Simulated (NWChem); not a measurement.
**Run report: CH8AlN, energy and gradient calculation (part 1 of 2)**

System: CH8AlN.
Method: HF/3-21G, RHF (NWChem 7.3.0).

The geometry comes from this level: GFN2-xTB.

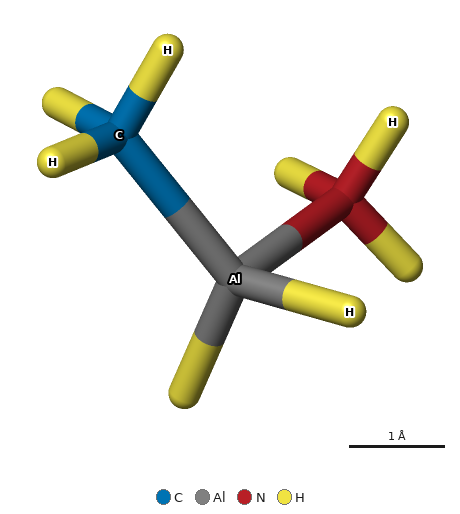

*The structure as given in the input (stick view, seen at a tilt). Sticks mark near contacts.*

Bond lengths as drawn: Al–C 2.00 Å, Al–H 1.57 Å, Al–N 2.08 Å, C–H 1.10 Å and H–N 1.02 Å.

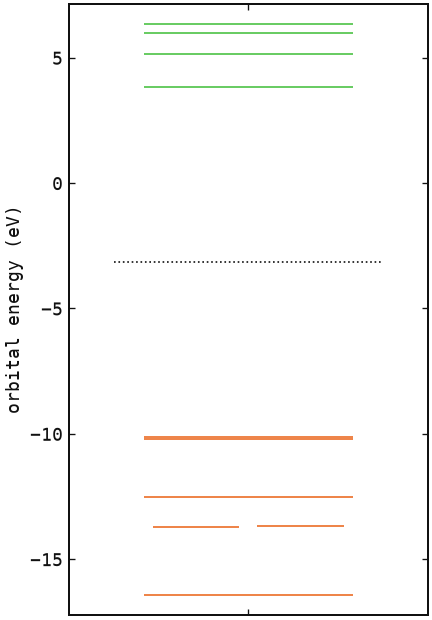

*Orbital energies near the frontier; the dotted line parts filled from empty levels, and levels within 0.02 eV of each other stand side by side.*

Highest filled −10.11 eV, lowest empty 3.84 eV, 13.95 eV apart.

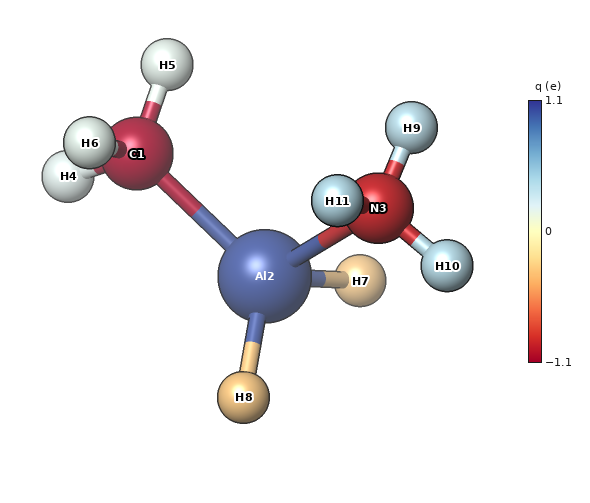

*Mulliken charges, as the colour of each atom (ball-and-stick view, seen at a tilt; atoms are numbered from 1 in the order of the input).*

By element: C −1.07, Al +1.00, N −0.94 and H −0.33 to +0.38 e.

The input that produced these results follows, with the program's output.

## Input
```
START mymol
TITLE "CH8AlN gradient"
memory 2200 mb
charge 0

GEOMETRY noautosym nocenter noautoz
  C     -1.346560     0.964680    -0.162450
  Al    -0.405950    -0.797600    -0.264060
  N      1.513040    -0.283260     0.338020
  H     -2.397830     0.868970    -0.459310
  H     -0.931250     1.737890    -0.821330
  H     -1.370800     1.405400     0.842360
  H      0.024950    -1.380580    -1.653690
  H     -0.626530    -1.871150     0.856530
  H      1.944050     0.394950    -0.284290
  H      2.074570    -1.130030     0.325050
  H      1.522310     0.090720     1.283160
END

BASIS spherical bse
  * library 3-21G
END

SCF
  thresh 1e-08
  maxiter 80
END

TASK scf gradient
```

Run as:
```bash
nwchem mymol.nw > mymol.out
```

## What the program printed
```
Northwest Computational Chemistry Package (NWChem) 7.3.0
             --------------------------------------------------------

           Job information
           ---------------

    nwchem branch   = 7.3.0
    use scalapack   = T
    input           = mymol.nw
    prefix          = mymol.
    data base       = ./mymol.db
    status          = startup
    nproc           =        1

           Memory information
           ------------------

    heap     =     72089596 doubles =      550.0 Mbytes
    stack    =     72089601 doubles =      550.0 Mbytes
    global   =    144179200 doubles =     1100.0 Mbytes (distinct from heap & stack)
    total    =    288358397 doubles =     2200.0 Mbytes
    verify   = yes
    hardfail = no

           Directory information
           ---------------------

  0 permanent = .
  0 scratch   = .

                                NWChem Input Module
                                -------------------

                                  CH8AlN gradient
                                  ---------------

 Scaling coordinates for geometry "geometry" by  1.889725989
 (inverse scale =  0.529177249)

                             Geometry "geometry" -> ""
                             -------------------------

 Output coordinates in angstroms (scale by  1.889725989 to convert to a.u.)

  No.       Tag          Charge          X              Y              Z
 ---- ---------------- ---------- -------------- -------------- --------------
    1 C                    6.0000    -1.34656000     0.96468000    -0.16245000
    2 Al                  13.0000    -0.40595000    -0.79760000    -0.26406000
    3 N                    7.0000     1.51304000    -0.28326000     0.33802000
    4 H                    1.0000    -2.39783000     0.86897000    -0.45931000
    5 H                    1.0000    -0.93125000     1.73789000    -0.82133000
    6 H                    1.0000    -1.37080000     1.40540000     0.84236000
    7 H                    1.0000     0.02495000    -1.38058000    -1.65369000
    8 H                    1.0000    -0.62653000    -1.87115000     0.85653000
    9 H                    1.0000     1.94405000     0.39495000    -0.28429000
   10 H                    1.0000     2.07457000    -1.13003000     0.32505000
   11 H                    1.0000     1.52231000     0.09072000     1.28316000

      Atomic Mass
      -----------

      C                 12.000000
      Al                26.981540
      N                 14.003070
      H                  1.007825

 Effective nuclear repulsion energy (a.u.)     110.7446855157

            Nuclear Dipole moment (a.u.)
            ----------------------------
        X                 Y               Z
 ---------------- ---------------- ----------------
    -4.7733722581   -12.1837626470    -3.6903702941

            XYZ format geometry
            -------------------
    11
 geometry
 C                    -1.34656000     0.96468000    -0.16245000
 Al                   -0.40595000    -0.79760000    -0.26406000
 N                     1.51304000    -0.28326000     0.33802000
 H                    -2.39783000     0.86897000    -0.45931000
 H                    -0.93125000     1.73789000    -0.82133000
 H                    -1.37080000     1.40540000     0.84236000
 H                     0.02495000    -1.38058000    -1.65369000
 H                    -0.62653000    -1.87115000     0.85653000
 H                     1.94405000     0.39495000    -0.28429000
 H                     2.07457000    -1.13003000     0.32505000
 H                     1.52231000     0.09072000     1.28316000

 ==============================================================================
                                internuclear distances
 ------------------------------------------------------------------------------
       center one      |      center two      | atomic units |  angstroms
 ------------------------------------------------------------------------------
    2 Al               |   1 C                |     3.77978  |     2.00018
    3 N                |   2 Al               |     3.92298  |     2.07595
    4 H                |   1 C                |     2.07221  |     1.09657
    5 H                |   1 C                |     2.07393  |     1.09748
    6 H                |   1 C                |     2.07394  |     1.09748
    7 H                |   2 Al               |     2.96188  |     1.56736
    8 H                |   2 Al               |     2.96204  |     1.56745
    9 H                |   3 N                |     1.92066  |     1.01637
   10 H                |   3 N                |     1.92019  |     1.01612
   11 H                |   3 N                |     1.92087  |     1.01648
 ------------------------------------------------------------------------------
                         number of included internuclear distances:         10
 ==============================================================================

 ==============================================================================
                                 internuclear angles
 ------------------------------------------------------------------------------
        center 1       |       center 2       |       center 3       |  degrees
 ------------------------------------------------------------------------------
    2 Al               |   1 C                |   4 H                |   111.11
    2 Al               |   1 C                |   5 H                |   114.35
    2 Al               |   1 C                |   6 H                |   114.25
    4 H                |   1 C                |   5 H                |   105.17
    4 H                |   1 C                |   6 H                |   105.17
    5 H                |   1 C                |   6 H                |   105.97
    1 C                |   2 Al               |   3 N                |   101.64
    1 C                |   2 Al               |   7 H                |   120.13
    1 C                |   2 Al               |   8 H                |   120.06
    3 N                |   2 Al               |   7 H                |    95.46
    3 N                |   2 Al               |   8 H                |    95.30
    7 H                |   2 Al               |   8 H                |   114.69
    2 Al               |   3 N                |   9 H                |   112.32
    2 Al               |   3 N                |  10 H                |   107.50
    2 Al               |   3 N                |  11 H                |   111.67
    9 H                |   3 N                |  10 H                |   108.29
    9 H                |   3 N                |  11 H                |   108.66
   10 H                |   3 N                |  11 H                |   108.27
 ------------------------------------------------------------------------------
                            number of included internuclear angles:         18
 ==============================================================================

 Summary of "ao basis" -> "" (spherical)
 ------------------------------------------------------------------------------
       Tag                 Description            Shells   Functions and Types
 ---------------- ------------------------------  ------  ---------------------
 *                           3-21G                    on all atoms

                      Basis "ao basis" -> "ao basis" (spherical)
                      -----
  [basis functions not shown]

 Summary of "ao basis" -> "ao basis" (spherical)
 ------------------------------------------------------------------------------
       Tag                 Description            Shells   Functions and Types
 ---------------- ------------------------------  ------  ---------------------
 C                           3-21G                   5        9   3s2p
 Al                          3-21G                   7       13   4s3p
 N                           3-21G                   5        9   3s2p
 H                           3-21G                   2        2   2s

                                 NWChem SCF Module
                                 -----------------

                                  CH8AlN gradient

  ao basis        = "ao basis"
  functions       =    47
  atoms           =    11
  closed shells   =    17
  open shells     =     0
  charge          =   0.00
  wavefunction    = RHF
  input vectors   = atomic
  output vectors  = ./mymol.movecs
  use symmetry    = F
  symmetry adapt  = F

 Summary of "ao basis" -> "ao basis" (spherical)
 ------------------------------------------------------------------------------
       Tag                 Description            Shells   Functions and Types
 ---------------- ------------------------------  ------  ---------------------
 C                           3-21G                   5        9   3s2p
 Al                          3-21G                   7       13   4s3p
 N                           3-21G                   5        9   3s2p
 H                           3-21G                   2        2   2s

 Forming initial guess at       0.0s

      Superposition of Atomic Density Guess
      -------------------------------------

 Sum of atomic energies:        -336.00229974

      Non-variational initial energy
      ------------------------------

 Total energy =    -337.359243
 1-e energy   =    -682.319217
 2-e energy   =     234.215289
 HOMO         =      -0.337996
 LUMO         =       0.059440

 Starting SCF solution at       0.1s

 ----------------------------------------------
         Quadratically convergent ROHF

 Convergence threshold     :          1.000E-08
 Maximum no. of iterations :           80
 Final Fock-matrix accuracy:          1.000E-10
 ----------------------------------------------

              iter       energy          gnorm     gmax       time
             ----- ------------------- --------- --------- --------
                 1     -337.0223218978  6.78D-01  1.84D-01      0.1
                 2     -337.0573810809  1.88D-01  4.77D-02      0.2
                 3     -337.0603956870  5.80D-03  2.04D-03      0.4
                 4     -337.0603999808  1.89D-05  5.11D-06      0.6
                 5     -337.0603999808  3.85D-10  2.34D-10      1.1

       Final RHF  results
       ------------------

         Total SCF energy =   -337.060399980812
      One-electron energy =   -685.290034544641
      Two-electron energy =    237.484949048114
 Nuclear repulsion energy =    110.744685515715

        Time for solution =      1.1s

             Final eigenvalues
             -----------------

              1
    1  -58.0013
    2  -15.5577
    3  -11.1024
    4   -4.8047
    5   -3.1094
    6   -3.1088
    7   -3.1080
    8   -1.2340
    9   -0.8861
   10   -0.7157
   11   -0.7147
   12   -0.6036
   13   -0.5038
   14   -0.5032
   15   -0.4606
   16   -0.3747
   17   -0.3715
   18    0.1411
   19    0.1892
   20    0.2203
   21    0.2331
   22    0.3028
   23    0.3035
   24    0.3449
   25    0.3527
   26    0.3528
   27    0.3922

                       ROHF Final Molecular Orbital Analysis
                       -------------------------------------
```

Cost: the NWChem run behind this (11 atoms in its input) took 2 s (wall time) on one thread of Intel Xeon 6975P-C (Granite Rapids). The host was shared with other jobs, which can slow a run.
